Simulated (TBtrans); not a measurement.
# Electron transmission: carbon nanotube (4, 4); one vacancy, unrelaxed

The transmission of a carbon nanotube (4, 4); one vacancy, unrelaxed, at zero bias (PBEsol in SIESTA and TBtrans, SZ basis). The grey steps count the channels that the perfect lead has open at each energy, the most that could pass. The atoms stand where they were built, without relaxation.

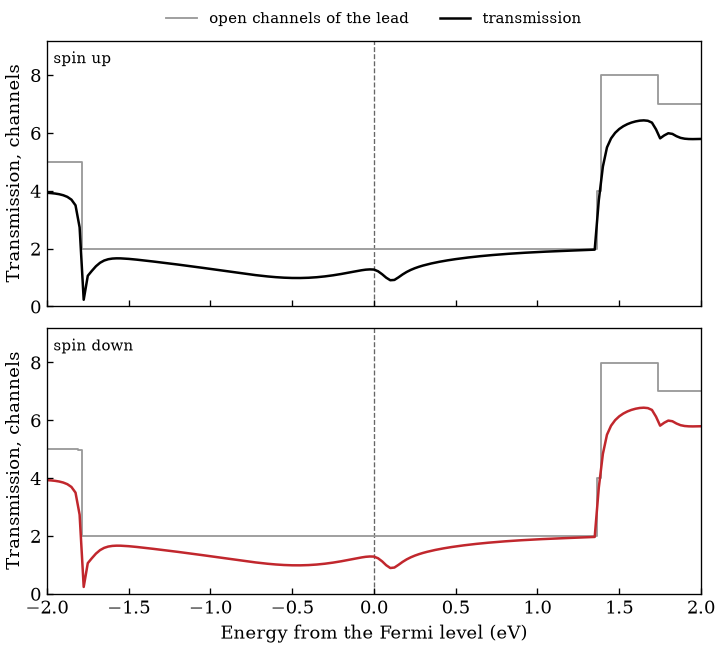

At the Fermi level 1.28 of two spin-up and 1.28 of two spin-down channels get through, together 1.28 G₀ (G₀ = 2e²/h, both spins of one channel) at low temperature; averaged over the energies that count at 300 K it is 1.22 G₀.

Values given without a source come from calculations.

The run (TBtrans, transmission, PBEsol, spin-polarised, C, 159 atoms, k-mesh 1×1×2, basis SZ, transverse mesh 1×1) took 34 s on 4 MPI ranks of Intel Xeon Platinum 8375C at 2.90GHz (Ice Lake), shared host. The earlier runs whose files it reads are not counted.
